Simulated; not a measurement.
# I on Pt(111): change of the work function

How does one ordered layer of I (fcc site) change the work function of Pt(111), and what dipole does each adsorbate carry?

Program: an electronic-structure code. Level of theory: plane-wave DFT, PBE, built-in PAW. Results are calculated unless marked as measured.

## Step 1: Starting point

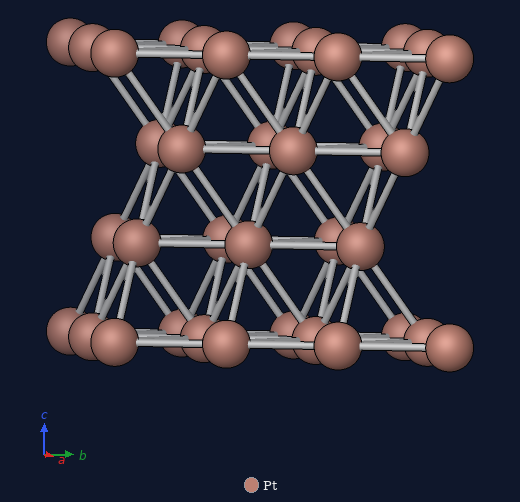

The cell as given, from the side, with the c axis up (platinum pink). 2×3×1 cells are drawn. Some periodic images of atoms are drawn too.

The cell holds 4 atoms: 4 Pt. Its edges and angles: a = 2.772 Å, b = 2.772 Å, c = 24.790 Å, α = 90.0°, β = 90.0°, γ = 60.0°. Vacuum lies along c.

Coordinates:

```cif
data_structure
_symmetry_space_group_name_H-M 'P 1'
_symmetry_Int_Tables_number 1
_cell_length_a 2.7719
_cell_length_b 2.7719
_cell_length_c 24.7896
_cell_angle_alpha 90.000
_cell_angle_beta 90.000
_cell_angle_gamma 60.000
_cell_volume 164.95
loop_
_atom_site_label
_atom_site_type_symbol
_atom_site_fract_x
_atom_site_fract_y
_atom_site_fract_z
_atom_site_occupancy
Pt1 Pt 0.00000 0.00000 0.36305 1
Pt2 Pt 0.33333 0.33333 0.45435 1
Pt3 Pt 0.66667 0.66667 0.54565 1
Pt4 Pt 0.00000 0.00000 0.63695 1
```

## Step 2: The clean slab

The bare slab comes first, as the zero from which every change is counted. The two lowest layers are held at bulk places and the upper ones relax. The dipole correction removes the false field that a one-sided slab makes across the periodic vacuum, so each face gets a flat vacuum level of its own.

File input.yaml:

```yaml
crystal:
  lattice:
    - [2.7718585823, 0.0, 0.0]
    - [1.3859292911, 2.4004999479, 0.0]
    - [0.0, 0.0, 24.7896391657]
  atoms:
    - { symbol: Pt, position: [0.0, 0.0, 0.3630549013] }
    - { symbol: Pt, position: [0.3333333333, 0.3333333333, 0.4543516338] }
    - { symbol: Pt, position: [0.6666666667, 0.6666666667, 0.5456483662] }
    - { symbol: Pt, position: [0.0, 0.0, 0.6369450987] }
kpoints:
  mp_grid: { grid: [12, 12, 1] }
hamiltonian:
  xc: pbe
scf:
  occupations: { method: fermi_dirac, width: 0.1 }
  convergence: { dr2_threshold: 1.0e-08 }
efield:
  axis: 3
  dipole_correction: true
  ramp_position: 0.97
  ramp_width: 0.06
relax:
  f_tol: 0.02
  max_steps: 60
  constraints: [{ sites: [0, 1] }]
output:
  write_potential: true
  write_density: true
  volumetric_format: npy
```

The run is started by

```
dft run input.yaml --threads 4 --pin off --max-ram 6144MiB --backend cpu --events-out ev --progress --plain --runs-dir out
```

Numbers of over 12 decimals in the logs are rounded to 6 here.

Log:

```text
Engine: dft, aarch64-unknown-linux-gnu
Pseudopotentials: kind: paw
Pseudopotential: Pt, paw, valence charge 18, recommended cutoff 420 eV (normal), Pt.paw
Functional definition: PBE
  parameter kappa = 0.804
  parameter beta = 0.066725
  exchange = pbe_x(kappa = kappa, mu = beta*pi^2/3)
  correlation = pbe_c(beta = beta)
Crystal: 4 atoms, lattice volume = 164.946 Å³
Basis set: ecut = 420 eV, 3263 PW (Γ), exchange–correlation on 40×40×360 points (8 copies of the dense FFT grid, shifted against one another)
Bands: 44, of which v1, the nominal top of the filled ones, is band 36 counted from 1 (35 counted from 0)
Symmetry: 6 space group operations
k-points: 19 of 144 (time reversal used)
Non-local potential: Pt, projectors of the file, l = 0: 3, l = 1: 2, l = 2: 2, l = 3: 1
PAW form: soft (Blöchl's): semilocal exchange-correlation on the pseudo side does not see the compensation charge
PAW one-centre angular grid: Pt, 590 points (default); XC on 64 Gauss nodes
Initial density: superposition of atomic densities (neutral atoms: chi_scale 0, normalization atom), corrected by the library's trained network
Initial wavefunctions: pseudopotential atomic-orbital guess
Functional: x = pbe(κ = 0.804, μ = 0.219515), c = pbe(β = 0.066725)
SCF iter   1: F=—  HF=-50090.991717 eV  |F-HF|=—  |Δ(HF+E_count)|=         —  Δρ=5.75e-3  dr2=3.09e-1  ethr=1.77e-3  p=-0.000 e·Å  D=-7.16e-15 V/Å  ΔV_dip=0.00 eV  dr2_dipole=3.81e-7  V_vac-E_F(+/−)=5.23/5.23 eV  ⟨swp⟩=8.8  Hψ=3876  notcnv=0  defer=3
efield: sawtooth ramp at fractional position 0.9700 (set: `efield.ramp_position`, or a place that a band, a saddle search or an elastic batch's reference lends), width 0.0600; the density the first Hamiltonian is built on has a dipole p = -0.000 e·Å; the dipole correction subtracts the counter field D = -7.16e-15 V/Å, which shifts the + side's vacuum level by +0.00 eV against the − side's; the planar-averaged density in the ramp window peaks in size at 7.4e-6 e/Å³
preconditioner: auto → LDOS  [metal: Δε(μ)=0.021 eV  Ē_g=7.789 eV  σ=0.100 eV  W_gap=0.05  n_scr=18 (ndim 8)  ℏωp=18.3 eV  f_vac=0.582  D(μ)=6.47/eV (n_scr^D=38)  β→1.0]
SCF iter   2: F=—  HF=-50090.990102 eV  |F-HF|=—  |Δ(HF+E_count)|=   1.61e-3  Δρ=3.29e-3  dr2=3.42e-2  ethr=4.29e-4  p=-0.000 e·Å  D=-9.35e-6 V/Å  ΔV_dip=0.00 eV  dr2_dipole=9.91e-8  V_vac-E_F(+/−)=5.71/5.71 eV  ⟨swp⟩=2.5  Hψ=1067  notcnv=0  defer=17
SCF iter   3: F=—  HF=-50090.987444 eV  |F-HF|=—  |Δ(HF+E_count)|=   2.66e-3  Δρ=1.41e-3  dr2=2.98e-2  ethr=4.75e-5  p=0.000 e·Å  D=7.75e-6 V/Å  ΔV_dip=-0.00 eV  dr2_dipole=2.74e-8  V_vac-E_F(+/−)=5.60/5.60 eV  ⟨swp⟩=2.6  Hψ=1528  notcnv=0  defer=17
SCF iter   4: F=—  HF=-50090.985222 eV  |F-HF|=—  |Δ(HF+E_count)|=   2.22e-3  Δρ=6.04e-4  dr2=1.66e-3  ethr=4.14e-5  p=-0.000 e·Å  D=-5.42e-7 V/Å  ΔV_dip=0.00 eV  dr2_dipole=9.16e-11  V_vac-E_F(+/−)=5.69/5.69 eV  ⟨swp⟩=2.1  Hψ=1183  notcnv=0  defer=17
SCF iter   5: F=—  HF=-50090.985125 eV  |F-HF|=—  |Δ(HF+E_count)|=   9.70e-5  Δρ=2.71e-4  dr2=8.45e-5  ethr=2.30e-6  p=-0.000 e·Å  D=-3.90e-7 V/Å  ΔV_dip=0.00 eV  dr2_dipole=9.10e-10  V_vac-E_F(+/−)=5.68/5.68 eV  ⟨swp⟩=2.7  Hψ=1289  notcnv=0  defer=17
SCF iter   6: F=—  HF=-50090.985171 eV  |F-HF|=—  |Δ(HF+E_count)|=   4.56e-5  Δρ=4.16e-5  dr2=6.87e-6  ethr=1.17e-7  p=-0.000 e·Å  D=-3.58e-7 V/Å  ΔV_dip=0.00 eV  dr2_dipole=4.46e-10  V_vac-E_F(+/−)=5.66/5.66 eV  ⟨swp⟩=2.3  Hψ=1289  notcnv=0  defer=17
SCF iter   7: F=—  HF=-50090.985173 eV  |F-HF|=—  |Δ(HF+E_count)|=   1.85e-6  Δρ=1.19e-5  dr2=1.38e-7  ethr=9.54e-9  p=-0.000 e·Å  D=-5.42e-8 V/Å  ΔV_dip=0.00 eV  dr2_dipole=9.52e-11  V_vac-E_F(+/−)=5.66/5.66 eV  ⟨swp⟩=2.1  Hψ=1237  notcnv=0  defer=15
SCF iter   8: F=-50090.985173 eV  HF=-50090.985173 eV  |F-HF|=5.49e-8  |Δ(HF+E_count)|=   2.85e-7  Δρ=3.95e-6  dr2=8.81e-9  ethr=1.39e-11  p=-0.000 e·Å  D=-3.69e-9 V/Å  ΔV_dip=0.00 eV  dr2_dipole=1.60e-11  V_vac-E_F(+/−)=5.66/5.66 eV  ⟨swp⟩=8.6  Hψ=6861  notcnv=0
SCF 1 converged in 8 iterations: F = -50090.985173 eV  dr2 = 8.81e-9
  greatest PAW one-centre occupation: 1.000 electrons in one spin orbital (limit 2), on the Pt atom at site 2 (counted from 0), in its partial waves of l = 0
relax step   1: F+E_penalty+E_count = -50090.98517332 eV  Δ(F+E_penalty+E_count) = +0.000e0 eV  max|allowed force component| = 4.882e-1 eV/Å  Δτ_max = 0.0000 Å  (8 SCF iters, accepted)
Initial density: handed on by an earlier stage of this run
Initial wavefunctions: those handed on with the density
iter 1 solved again at ethr=6.41e-4 eV; its pass at ethr=3.10e-3 eV (dr2=4.62e-1 eV) is discarded
SCF iter   1: F=—  HF=-50091.029097 eV  |F-HF|=—  |Δ(HF+E_count)|=         —  Δρ=1.16e-2  dr2=4.80e-1  ethr=6.41e-4  p=0.000 e·Å  D=2.66e-7 V/Å  ΔV_dip=-0.00 eV  dr2_dipole=1.45e-1  V_vac-E_F(+/−)=5.71/5.71 eV  ⟨swp⟩=1.3  Hψ=3370  notcnv=0  defer=8
efield: sawtooth ramp at fractional position 0.9700 (set: `efield.ramp_position`, or a place that a band, a saddle search or an elastic batch's reference lends), width 0.0600; the density the first Hamiltonian is built on has a dipole p = 0.000 e·Å; the dipole correction subtracts the counter field D = 2.66e-7 V/Å, which shifts the + side's vacuum level by -0.00 eV against the − side's; the planar-averaged density in the ramp window peaks in size at 3.0e-6 e/Å³
preconditioner: auto → LDOS  [metal: Δε(μ)=0.019 eV  Ē_g=7.721 eV  σ=0.100 eV  W_gap=0.05  n_scr=18 (ndim 8)  ℏωp=18.3 eV  f_vac=0.575  D(μ)=6.64/eV (n_scr^D=50)  β→1.0]
SCF iter   2: F=—  HF=-50091.023852 eV  |F-HF|=—  |Δ(HF+E_count)|=   5.24e-3  Δρ=5.67e-3  dr2=1.45e-1  ethr=6.41e-4  p=0.004 e·Å  D=4.87e-3 V/Å  ΔV_dip=-0.12 eV  dr2_dipole=2.41e-2  V_vac-E_F(+/−)=5.55/5.67 eV  ⟨swp⟩=2.2  Hψ=1413  notcnv=0  defer=8
SCF iter   3: F=—  HF=-50091.004026 eV  |F-HF|=—  |Δ(HF+E_count)|=   1.98e-2  Δρ=2.86e-3  dr2=4.20e-2  ethr=2.02e-4  p=-0.007 e·Å  D=-7.20e-3 V/Å  ΔV_dip=0.18 eV  dr2_dipole=8.42e-5  V_vac-E_F(+/−)=5.86/5.68 eV  ⟨swp⟩=2.5  Hψ=1442  notcnv=0  defer=8
SCF iter   4: F=—  HF=-50090.997103 eV  |F-HF|=—  |Δ(HF+E_count)|=   6.92e-3  Δρ=9.64e-4  dr2=2.01e-3  ethr=5.84e-5  p=-0.003 e·Å  D=-3.38e-3 V/Å  ΔV_dip=0.08 eV  dr2_dipole=4.64e-5  V_vac-E_F(+/−)=5.76/5.68 eV  ⟨swp⟩=2.2  Hψ=1278  notcnv=0  defer=9
SCF iter   5: F=—  HF=-50090.996566 eV  |F-HF|=—  |Δ(HF+E_count)|=   5.37e-4  Δρ=2.91e-4  dr2=3.62e-4  ethr=2.79e-6  p=-0.003 e·Å  D=-2.80e-3 V/Å  ΔV_dip=0.07 eV  dr2_dipole=2.93e-5  V_vac-E_F(+/−)=5.74/5.68 eV  ⟨swp⟩=2.4  Hψ=1502  notcnv=0  defer=14
[...]
SCF iter   5: F=—  HF=-50091.007567 eV  |F-HF|=—  |Δ(HF+E_count)|=   1.08e-4  Δρ=1.80e-4  dr2=2.14e-4  ethr=1.16e-6  p=-0.001 e·Å  D=-7.97e-4 V/Å  ΔV_dip=0.02 eV  dr2_dipole=3.83e-6  V_vac-E_F(+/−)=5.69/5.67 eV  ⟨swp⟩=3.1  Hψ=1402  notcnv=0  defer=18
SCF iter   6: F=—  HF=-50091.007565 eV  |F-HF|=—  |Δ(HF+E_count)|=   1.81e-6  Δρ=9.20e-5  dr2=5.87e-5  ethr=2.97e-7  p=-0.001 e·Å  D=-1.00e-3 V/Å  ΔV_dip=0.02 eV  dr2_dipole=6.27e-8  V_vac-E_F(+/−)=5.70/5.67 eV  ⟨swp⟩=1.1  Hψ=836  notcnv=0  defer=18
SCF iter   7: F=—  HF=-50091.007553 eV  |F-HF|=—  |Δ(HF+E_count)|=   1.18e-5  Δρ=3.49e-5  dr2=1.06e-5  ethr=8.15e-8  p=-0.001 e·Å  D=-1.10e-3 V/Å  ΔV_dip=0.03 eV  dr2_dipole=8.90e-8  V_vac-E_F(+/−)=5.70/5.67 eV  ⟨swp⟩=1.2  Hψ=849  notcnv=0  defer=18
SCF iter   8: F=—  HF=-50091.007547 eV  |F-HF|=—  |Δ(HF+E_count)|=   6.41e-6  Δρ=1.21e-5  dr2=9.31e-7  ethr=1.47e-8  p=-0.001 e·Å  D=-1.07e-3 V/Å  ΔV_dip=0.03 eV  dr2_dipole=4.31e-9  V_vac-E_F(+/−)=5.70/5.67 eV  ⟨swp⟩=1.3  Hψ=862  notcnv=0  defer=18
SCF iter   9: F=—  HF=-50091.007565 eV  |F-HF|=—  |Δ(HF+E_count)|=   1.86e-5  Δρ=4.45e-6  dr2=4.79e-8  ethr=1.29e-9  p=-0.001 e·Å  D=-1.05e-3 V/Å  ΔV_dip=0.03 eV  dr2_dipole=1.77e-11  V_vac-E_F(+/−)=5.70/5.67 eV  ⟨swp⟩=2.0  Hψ=1206  notcnv=0  defer=17
SCF iter  10: F=-50091.007565 eV  HF=-50091.007565 eV  |F-HF|=8.49e-9  |Δ(HF+E_count)|=   3.09e-8  Δρ=1.25e-6  dr2=6.34e-9  ethr=1.39e-11  p=-0.001 e·Å  D=-1.05e-3 V/Å  ΔV_dip=0.03 eV  dr2_dipole=6.37e-10  V_vac-E_F(+/−)=5.70/5.67 eV  ⟨swp⟩=10.8  Hψ=6133  notcnv=0
SCF 3 converged in 10 iterations: F = -50091.007565 eV  dr2 = 6.34e-9
relax step   3: F+E_penalty+E_count = -50091.00756550 eV  Δ(F+E_penalty+E_count) = -1.103e-2 eV  max|allowed force component| = 7.115e-2 eV/Å  Δτ_max = 0.0918 Å  (10 SCF iters, accepted)
SCF iter   1: F=—  HF=-50091.008192 eV  |F-HF|=—  |Δ(HF+E_count)|=         —  Δρ=8.74e-4  dr2=5.06e-3  ethr=8.17e-5  p=-0.001 e·Å  D=-1.05e-3 V/Å  ΔV_dip=0.03 eV  dr2_dipole=1.69e-3  V_vac-E_F(+/−)=5.70/5.68 eV  ⟨swp⟩=2.1  Hψ=1462  notcnv=0  defer=18
efield: sawtooth ramp at fractional position 0.9700 (set: `efield.ramp_position`, or a place that a band, a saddle search or an elastic batch's reference lends), width 0.0600; the density the first Hamiltonian is built on has a dipole p = -0.001 e·Å; the dipole correction subtracts the counter field D = -1.05e-3 V/Å, which shifts the + side's vacuum level by +0.03 eV against the − side's; the planar-averaged density in the ramp window peaks in size at 2.0e-6 e/Å³
preconditioner: auto → LDOS  [metal: Δε(μ)=0.023 eV  Ē_g=7.759 eV  σ=0.100 eV  W_gap=0.06  n_scr=18 (ndim 8)  ℏωp=18.3 eV  f_vac=0.578  D(μ)=6.69/eV (n_scr^D=50)  β→1.0]
SCF iter   2: F=—  HF=-50091.008116 eV  |F-HF|=—  |Δ(HF+E_count)|=   7.63e-5  Δρ=3.88e-4  dr2=1.13e-3  ethr=7.03e-6  p=-0.001 e·Å  D=-6.34e-4 V/Å  ΔV_dip=0.02 eV  dr2_dipole=3.13e-4  V_vac-E_F(+/−)=5.69/5.67 eV  ⟨swp⟩=2.1  Hψ=1263  notcnv=0  defer=18
SCF iter   3: F=—  HF=-50091.008027 eV  |F-HF|=—  |Δ(HF+E_count)|=   8.81e-5  Δρ=2.54e-4  dr2=3.19e-4  ethr=1.57e-6  p=-0.002 e·Å  D=-1.78e-3 V/Å  ΔV_dip=0.04 eV  dr2_dipole=1.14e-6  V_vac-E_F(+/−)=5.72/5.67 eV  ⟨swp⟩=2.1  Hψ=1334  notcnv=0  defer=18
SCF iter   4: F=—  HF=-50091.007979 eV  |F-HF|=—  |Δ(HF+E_count)|=   4.87e-5  Δρ=5.52e-5  dr2=1.73e-5  ethr=4.43e-7  p=-0.001 e·Å  D=-1.25e-3 V/Å  ΔV_dip=0.03 eV  dr2_dipole=8.32e-7  V_vac-E_F(+/−)=5.70/5.67 eV  ⟨swp⟩=2.6  Hψ=1384  notcnv=0  defer=18
SCF iter   5: F=—  HF=-50091.007980 eV  |F-HF|=—  |Δ(HF+E_count)|=   1.25e-6  Δρ=2.60e-5  dr2=4.55e-6  ethr=2.40e-8  p=-0.001 e·Å  D=-1.28e-3 V/Å  ΔV_dip=0.03 eV  dr2_dipole=1.21e-7  V_vac-E_F(+/−)=5.70/5.67 eV  ⟨swp⟩=2.7  Hψ=1356  notcnv=0  defer=18
SCF iter   6: F=—  HF=-50091.007983 eV  |F-HF|=—  |Δ(HF+E_count)|=   2.75e-6  Δρ=1.36e-5  dr2=1.32e-6  ethr=6.32e-9  p=-0.001 e·Å  D=-1.27e-3 V/Å  ΔV_dip=0.03 eV  dr2_dipole=2.79e-9  V_vac-E_F(+/−)=5.70/5.67 eV  ⟨swp⟩=1.2  Hψ=826  notcnv=0  defer=18
SCF iter   7: F=—  HF=-50091.007983 eV  |F-HF|=—  |Δ(HF+E_count)|=   1.03e-7  Δρ=5.23e-6  dr2=2.30e-7  ethr=1.84e-9  p=-0.001 e·Å  D=-1.26e-3 V/Å  ΔV_dip=0.03 eV  dr2_dipole=3.75e-9  V_vac-E_F(+/−)=5.70/5.67 eV  ⟨swp⟩=1.2  Hψ=830  notcnv=0  defer=18
SCF iter   8: F=—  HF=-50091.007983 eV  |F-HF|=—  |Δ(HF+E_count)|=   2.13e-8  Δρ=1.98e-6  dr2=1.77e-8  ethr=3.19e-10  p=-0.001 e·Å  D=-1.27e-3 V/Å  ΔV_dip=0.03 eV  dr2_dipole=2.49e-10  V_vac-E_F(+/−)=5.70/5.67 eV  ⟨swp⟩=1.3  Hψ=909  notcnv=0  defer=18
SCF iter   9: F=-50091.007983 eV  HF=-50091.007983 eV  |F-HF|=3.28e-9  |Δ(HF+E_count)|=   1.65e-8  Δρ=5.76e-7  dr2=7.83e-10  ethr=1.39e-11  p=-0.001 e·Å  D=-1.27e-3 V/Å  ΔV_dip=0.03 eV  dr2_dipole=4.15e-12  V_vac-E_F(+/−)=5.70/5.67 eV  ⟨swp⟩=9.9  Hψ=5738  notcnv=0
SCF 4 converged in 9 iterations: F = -50091.007983 eV  dr2 = 7.83e-10
relax step   4: F+E_penalty+E_count = -50091.00798290 eV  Δ(F+E_penalty+E_count) = -4.174e-4 eV  max|allowed force component| = 3.487e-4 eV/Å  Δτ_max = 0.0131 Å  (9 SCF iters, accepted)
NSCF: frozen V_eff on 19 k-points
the band table was solved once a step of the walk had ended and its energy, with any forces and stress, was formed, with the checks that follow a solve (4584 applications of the Hamiltonian). They found nothing against the state; the energy, forces and stress were not computed again (output.eigenvalues in the input reference)
SCF converged after 9 iterations
Free energy (F): -50091.007983 eV
Harris-Foulkes:  -50091.007983 eV  (|F-HF|=3.28e-9)
Internal energy: -50090.790083 eV  (E = F + TS)
E sigma→0 (E₀):  -50090.899033 eV
Entropy (-TS):   -0.217900 eV (-54.475 meV/atom)
Fermi energy:    4.900471 eV
Dipole field:    D = -0.001269 V/Å  (p = -0.001156 e·Å, saw-weighted, corrected)
Work function:   Φ+ = 5.7030 eV   Φ− = 5.6716 eV
Levels:          The Fermi level and band energies are counted from a zero that moves with the ramp; work functions are not
--- Per-component energies (eV) ---
  E_band       = -1818.910560
  E_kinetic    = 2546.761399
  E_local      = -123966.042925  (includes V_loc(G=0)·N_el)
  E_nonlocal   = 800.189997
  E_hartree    = 60581.101335
  E_xc         = -1044.614578
  E_vxc        = -1207.827318  (∫ρ·V_xc dr)
  E_paw        = -37816.082999  (= ΣΔE_a)
  E_vpaw       = -1154.195293  (= ΣTr[D̂ρ^β])
  E_aug_tail   = 0.000812  (compensation charges beyond the density's cutoff)
  E_efield     = 0.000001  (sawtooth field / dipole correction)
  E_vefield    = 0.003642  (∫n·V_field dr)
  E_ewald      = 48807.896875
  E_smearing   = -0.217900  (= −TS)
  E_closure    = -0.000000  (closes the sum)
  Σ components = -50091.007983   (vs F -50091.007983, Δ=0.00e0)
--- Forces (eV/Å), atoms counted from 1 ---
  atom   1  Pt    -0.00000000    -0.00000000    -0.48014120
  atom   2  Pt     0.00000000    -0.00000000     0.47992532
  atom   3  Pt    -0.00000000    -0.00000000     0.00034872
  atom   4  Pt     0.00000000     0.00000000    -0.00014185
  max |Σ_I F_I| component: 9.01e-6 eV/Å
--- Band table (eV; the first three rows and the last of 19) ---
  k-point 0: bands = [... 32 lower, 3.3721, 3.7295, 3.7295, 4.4538, 4.4538, 4.4677, 4.8736, 4.8736, ... 4 higher]
  k-point 1: bands = [... 32 lower, 3.2564, 3.5694, 3.7370, 3.8498, 4.2372, 4.4477, 4.8839, 5.4119, ... 4 higher]
  k-point 2: bands = [... 32 lower, 3.0456, 3.1540, 3.4980, 3.7132, 4.4250, 4.6025, 4.9064, 6.3631, ... 4 higher]
  k-point 18: bands = [... 32 lower, 4.2535, 4.5924, 4.6084, 4.6216, 9.8513, 9.8824, 9.8903, 10.6257, ... 4 higher]
--- Relaxed structure (4 steps of the walk, 4 accepted, 0 SCFs on fresh bases) ---
  F+E_penalty+E_count = -50091.00798290 eV   max|allowed force component| = 3.487e-4 eV/Å
  atoms:
    - { symbol: Pt, position: [0.0, 0.0, 0.363055] }
    - { symbol: Pt, position: [0.333333, 0.333333, 0.454352] }
    - { symbol: Pt, position: [0.666667, 0.666667, 0.547405] }
    - { symbol: Pt, position: [1.786073762132227e-18, -8.930368810661091e-19, 0.641619] }
```

Elapsed: 29 s, on 4 threads of Arm Neoverse N1, shared host; peak memory 0.52 GiB; 1.9 min of CPU time.

Step by step:

```csv
step,energy less that of the first step (eV),largest force component (eV/Å)
1,0.0000,0.4882
2,-0.0114,0.3306
3,-0.0224,0.0711
4,-0.0228,0.0003
```

Forces are held to the 6 operations that the run works with; a distortion that breaks them can't arise in this run.

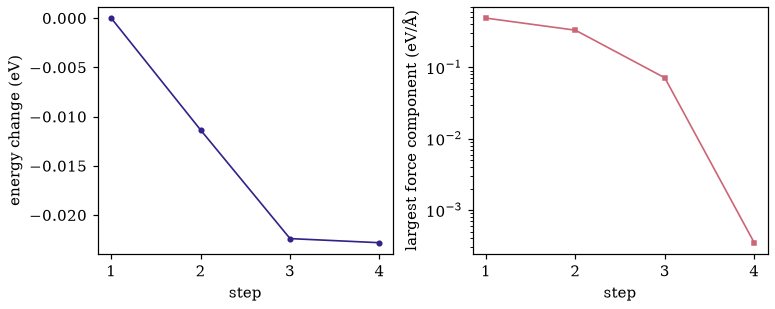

Energy and largest force along the relaxation.

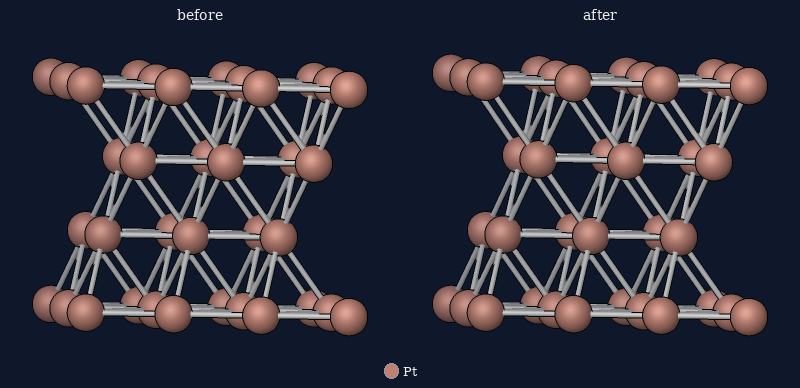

Before and after, at one scale.

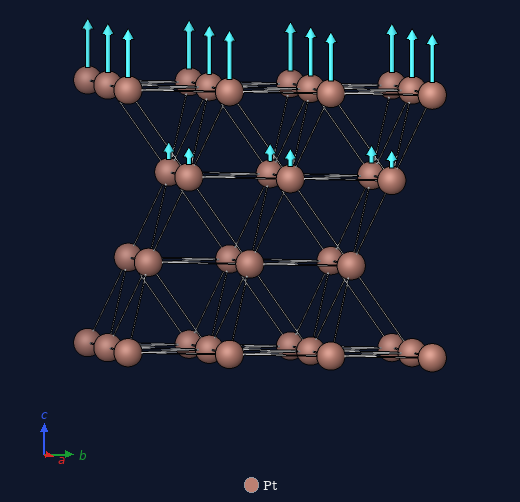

Displacements in the relaxation, exaggerated; the longest in the cell stands for 0.12 Å. 2×3×1 cells are drawn. Some periodic images of atoms are drawn too.

The atoms that moved most (Å):

```csv
atom,dx,dy,dz,length
Pt4,0.000,0.000,0.116,0.116
Pt3,0.000,0.000,0.044,0.044
```

Numbers from this step:

- energy at zero smearing: -50090.8990 eV
- work function, upper face: 5.703 eV
- work function, lower face: 5.672 eV
- dipole along the normal: -0.001156 e·Å
- step between the vacuum levels: 0.03145 eV

Running mean over 2.263 Å of the planar mean; the ramp of the sawtooth is left out. Table of electron's electrostatic potential energy less the Fermi level by z:

| z (Å) | electron's electrostatic potential energy less the Fermi level (eV) |
| --- | --- |
| 4 | 5.67 |
| 5 | 5.67 |
| 6 | 5.61 |
| 7 | 4.60 |
| 8 | -4.97 |
| 9 | -11.6 |
| 10 | -12.1 |
| 11 | -12.2 |
| 12 | -11.8 |
| 13 | -11.9 |
| 14 | -11.8 |
| 15 | -11.2 |
| 16 | -11.3 |
| 17 | -3.69 |
| 18 | 4.90 |
| 19 | 5.66 |
| 20 | 5.70 |
| 21 | 5.70 |

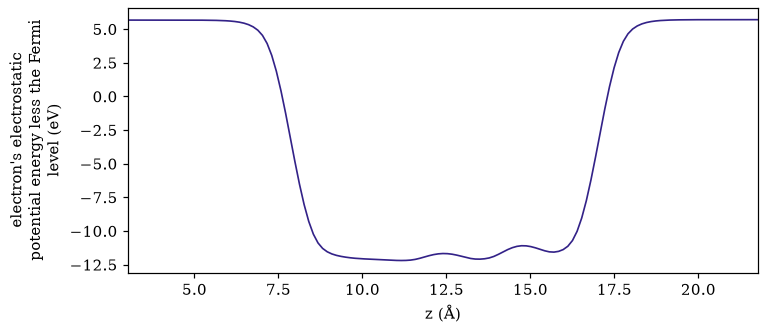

Electron's electrostatic potential energy less the Fermi level against z.

The relaxation took 4 steps and lowered the energy by 0.023 eV; the largest force on the free atoms ends at 3.5e-4 eV/Å.

The work function of the upper face is 5.70 eV.

(Continued in part 2 of 2.)

[Logs are printed without paths, hosts, clocks, repeated set-up lines and the standing remarks that a program may print on its own settings, such as how far it seeks lower states.]

[Hosts, paths, dates, database ids (printed as entryN), source tags and the programs' standing remarks are cut or masked in the printed files.]

[Maps of the electrostatic potential energy from the program leave out the sawtooth potential of an applied field or a dipole correction, so their vacuum need not be flat; planar profiles and work functions include it.]
